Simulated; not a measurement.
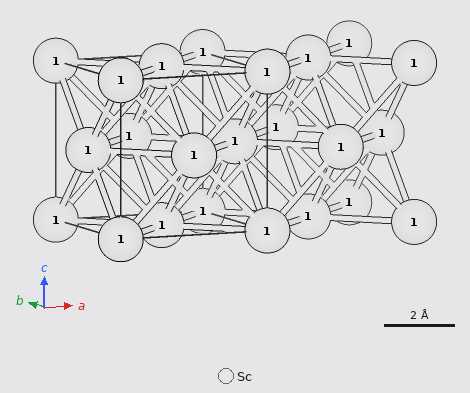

Fig. 1: The structure (ball-and-stick view of the cell 4 times as large as that of the calculation, set on its symmetry axes, repeated 2 × 1 × 1, seen slightly off an axis; atoms are numbered from 1 in the order of the input). An atom can appear more than once, as a periodic image. Near neighbours in the periodic cell (some may lie outside the picture): Sc has 12 Sc at 3.27 Å.

Run report: Sc, single-point calculation

System: Sc (1 atom in the cell).
Method: DFT, PBE, all-electron datasets made for the crystal, no spin polarisation.

Figures and captions count atoms from 1; the log counts them from 0 in places.

## What the program printed
```
hamiltonian.pseudopotentials.datasets: crystal makes datasets for this crystal and solves the spheres of its atoms anew in each pass: cutoff 220.0 eV, the density's 880.0 eV; recipe 8d51c4b81bab.33, for an error of 0.50 meV an atom under PBE, 0.5 meV for the cell; an energy difference from a run of another recipe may be off by several times the error for the cell, under r2SCAN by more, where some 0.1 meV an atom stays at smaller errors; Sc in spheres of 1.376 Å, 11 of its electrons in bands
band count auto-derived: 11 (N_el = 11.0; filled up to band 6; 10 by the electrons, moments and atoms)
Engine: dft, aarch64-unknown-linux-gnu
Pseudopotentials: kind: all_electron
Pseudopotential: Sc, paw, valence charge 11, recommended cutoff 220 eV (normal), crystal/all_electron/pbe/scalar/gaussian/Sc, Koelling and Harmon's equation, gaussian nucleus
Functional definition: PBE
  parameter kappa = 0.804
  parameter beta = 0.06672455060314922
  exchange = pbe_x(kappa = kappa, mu = beta*pi^2/3)
  correlation = pbe_c(beta = beta)
Crystal: 1 atoms, lattice volume = 24.633 Å³
Basis set: ecut = 220 eV, 169 PW (Γ)
Bands: 11, of which v1, the nominal top of the filled ones, is band 6 counted from 1 (5 counted from 0)
Symmetry: 48 space group operations
Space group: Fm-3m (ITA 225), of the structure as read, at distance tolerance 2.9e-5 Å
k-points: 84 of 2197
Non-local potential: Sc, projectors of the file, l = 0: 2, l = 1: 2, l = 2: 2
PAW form: soft (Blöchl's): semilocal exchange-correlation on the pseudo side does not see the compensation charge
PAW one-centre angular grid: Sc, 590 points (default); XC on its mesh's 1957 points in the sphere
Initial density: superposition of atomic densities (neutral atoms: chi_scale 0, normalization atom)
Initial wavefunctions: pseudopotential atomic-orbital guess
Functional: x = pbe(κ = 0.804, μ = 0.2195149727645171), c = pbe(β = 0.06672455060314922)
iter 1 solved again at ethr=1.50e-3 eV; its pass at ethr=1.00e-1 eV (dr2=1.65e-1 eV) is discarded
SCF iter   1: F=—  HF=-20795.555541 eV  |F-HF|=—  |Δ(HF+E_count)|=         —  Δρ=2.10e-2  dr2=1.64e-1  ethr=1.50e-3  ⟨swp⟩=3.0  Hψ=5132  notcnv=0
preconditioner: auto → none  [insulator: Δε(μ)=0.047 eV  Ē_g=5.203 eV  σ=0.005 eV  W_gap=0.86  n_scr=8 (ndim 8)  ℏωp=13.0 eV  f_vac=0.000  D(μ)=2.69/eV (n_scr^D=26)  ε∞_Penn≈7.2]
iter 2 solved again at ethr=5.32e-5 eV; its pass at ethr=1.49e-3 eV (dr2=5.85e-3 eV) is discarded
SCF iter   2: F=—  HF=-20795.499190 eV  |F-HF|=—  |Δ(HF+E_count)|=   5.64e-2  Δρ=6.55e-3  dr2=5.84e-3  ethr=5.32e-5  ⟨swp⟩=2.2  Hψ=4350  notcnv=0  defer=5
SCF iter   3: F=—  HF=-20795.501194 eV  |F-HF|=—  |Δ(HF+E_count)|=   2.00e-3  Δρ=2.62e-3  dr2=1.03e-3  ethr=5.31e-5  ⟨swp⟩=2.8  Hψ=1941  notcnv=0  defer=2
SCF iter   4: F=—  HF=-20795.503749 eV  |F-HF|=—  |Δ(HF+E_count)|=   2.55e-3  Δρ=8.01e-4  dr2=1.28e-4  ethr=9.35e-6  ⟨swp⟩=3.4  Hψ=2219  notcnv=0  defer=9
SCF iter   5: F=—  HF=-20795.503824 eV  |F-HF|=—  |Δ(HF+E_count)|=   7.47e-5  Δρ=2.90e-4  dr2=1.60e-5  ethr=1.16e-6  ⟨swp⟩=2.3  Hψ=2379  notcnv=0  defer=12
SCF iter   6: F=—  HF=-20795.503837 eV  |F-HF|=—  |Δ(HF+E_count)|=   1.34e-5  Δρ=2.22e-5  dr2=6.81e-8  ethr=1.45e-7  ⟨swp⟩=3.0  Hψ=1608  notcnv=0  defer=6
SCF iter   7: F=-20795.503837 eV  HF=-20795.503837 eV  |F-HF|=5.78e-10  |Δ(HF+E_count)|=   3.66e-8  Δρ=3.61e-6  dr2=4.45e-9  ethr=6.19e-10  ⟨swp⟩=3.8  Hψ=1920  notcnv=0  defer=2
SCF 1 converged in 7 iterations: F = -20795.503837 eV  dr2 = 4.45e-9
  Residual-converged pass: ⟨swp⟩=4.1  Hψ=2048  notcnv=0  max |occ|·‖R‖ = 3.7e-6 eV (tolerance 3.7e-6 eV)  dr2=4.45e-9  dr2_onsite=6.90e-9  max |Δocc| = 6.4e-10
  greatest PAW one-centre occupation: 0.996 electrons in one spin orbital (limit 2), on the Sc atom at site 0 (counted from 0), in its partial waves of l = 0
NSCF: frozen V_eff on 57 k-points
SCF converged after 7 iterations
Free energy (F): -20795.503837 eV
Harris-Foulkes:  -20795.503837 eV  (|F-HF|=5.78e-10)
Internal energy: -20795.503731 eV  (E = F + TS)
E sigma→0 (E₀):  -20795.503784 eV
Entropy (-TS):   -0.000106 eV (-0.106 meV/atom)
Past the cutoff: the bands carry plane waves up to 1.75 times it, of which those up to 1.5 times it add -0.000485 eV an atom, each by itself; the spheres take 0.000292 eV an atom off the energy for waves past 1.75 times it
By the cutoff:   a pressure is off by up to 0.006 GPa (1.2 times the spheres' own share and the shells' term, over an atom's volume, and 0.004 GPa: a bound that held against runs at twice the plane waves)
Past the cutoffs: a stress includes 0.0008 GPa for waves and charges beyond them, in addition to the slope of what the spheres take
In the spheres:  the bands' charges fall short by 4.0e-8 e at most (sound up to 1e-3)
Fermi energy:    9.637956 eV
--- Per-component energies (eV) ---
  E_band       = -164.962613
  E_kinetic    = 92.643261
  E_local      = -578.160890  (includes V_loc(G=0)·N_el)
  E_nonlocal   = -13.465921
  E_hartree    = 288.132793
  E_xc         = -41.132371
  E_vxc        = -53.502351  (∫ρ·V_xc dr)
  E_paw        = -21122.926749  (= ΣΔE_a)
  E_vpaw       = -1632.939272  (= ΣTr[D̂ρ^β])
  E_ewald      = -864.788932
  E_smearing   = -0.000106  (= −TS)
  E_closure    = 1444.195077  (closes the sum)
  Σ components = -20795.503837   (vs F -20795.503837, Δ=0.00e0)
  The terms above E_closure are by the made datasets' own strengths, without shells solved beside the bands.
--- Forces (eV/Å), atoms counted from 1 ---
  atom   1  Sc     0.00000000    -0.00000000     0.00000000
  max |Σ_I F_I| component: 4.11e-33 eV/Å
--- Stress (GPa, compression-positive) ---
        0.094081       0.000000      -0.000000
        0.000000       0.094081       0.000000
       -0.000000      -0.000000       0.094081
  P = ⅓ Tr σ = 0.0941 GPa (0.941 kbar)
--- PAW observables at the nuclei: V_zz in 10²¹ V/m², potentials from the cell's mean, atoms counted from 1 ---
  atom   1  Sc V_zz =    -0.000000   η = 0.0000   by run symmetry: forbidden
            electrostatic potential = -2368.363047 V   contact ρ = 48608.690374 e/Å³
--- Band table (eV; the first three rows and the last of 84) ---
  k-point 0: bands = ["-39.8119", "-18.2229", "-18.2229", "-18.2229", "4.4484", "11.2105", "11.2105", "11.2105", "12.5862"]
  k-point 1: bands = ["-39.8085", "-18.2461", "-18.2259", "-18.2259", "4.5978", "11.0993", "11.2654", "11.2654", "12.5478"]
  k-point 2: bands = ["-39.7991", "-18.3102", "-18.2341", "-18.2341", "5.0311", "10.8123", "11.3841", "11.3841", "12.4906"]
  k-point 83: bands = ["-39.7339", "-18.4956", "-18.4624", "-18.3626", "8.9625", "9.7243", "9.9169", "12.1557", "13.6380"]
```

This output came from the following input.

## The input
```yaml
crystal:
  lattice:
    - [0.0, 2.3093689987, 2.3093689987]
    - [2.3093689987, 0.0, 2.3093689987]
    - [2.3093689987, 2.3093689987, 0.0]
  atoms:
    - { symbol: Sc, position: [0.0, 0.0, 0.0] }
kpoints:
  mp_grid: { grid: [13, 13, 13] }
  band_path:
    path:
      - [0.0, 0.0, 0.0]
      - [0.5, 0.0, 0.5]
      - [0.625, 0.25, 0.625]
      - [0.375, 0.375, 0.75]
      - [0.0, 0.0, 0.0]
      - [0.5, 0.5, 0.5]
      - [0.5, 0.25, 0.75]
      - [0.5, 0.0, 0.5]
    npoints: 8
scf:
  occupations: { method: gaussian, width: 0.005 }
hamiltonian:
  xc: pbe
  pseudopotentials: { kind: all_electron, datasets: crystal }
output:
  forces: true
  stress: true
  eigenvalues: true
  efg: { contact_densities: true }
basis:
  xc_grid: 1
```

Command:
```bash
dft run input.yaml --threads 1 --pin off --max-ram 2048MiB --backend cpu --events-out ev --progress --plain --runs-dir out
```

## Key numbers

| quantity | value |
| --- | --- |
| outcome | converged |
| space group (tolerance 0.01 Å) | Fm-3m (225) |
| electrons in bands (core shells apart) | 11 |
| free energy | −20795.5038 eV |
| Fermi energy | 9.638 eV |
| pressure | 0.09 GPa |
| largest force (length of the vector) | under 0.001 eV/Å |
| hardware | 1 thread of Arm Neoverse V2, 24 GiB of memory available, shared host |
| wall time | 4.2 s |
| peak memory | 0.28 GiB |

## Notes

Settings chosen away from the usual ones: scf.occupations.method = "gaussian", scf.occupations.width = 0.005, basis.xc_grid = 1.
